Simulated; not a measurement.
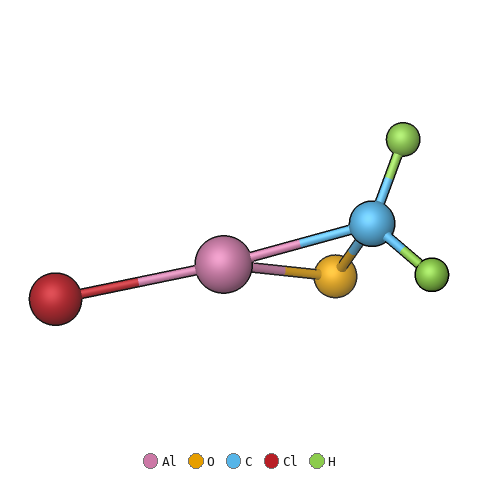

The geometry was computed by an optimisation with PBE0-D4/def2-TZVP. Level of theory: RKS PBE0-D4/def2-TZVP.

What does the calculation give?

The species is CH₂AlClO.
- dipole moment: 1.91 D
- harmonic zero-point energy: 82.4 kJ/mol

Time and hardware: the PBE0-D4/def2-TZVP vibrational analysis behind this (6 atoms in its input) took 2.5 min (wall time) on 4 threads of Intel Xeon at 2.5 GHz. The host was shared, so the time is rough. The program was a development build.
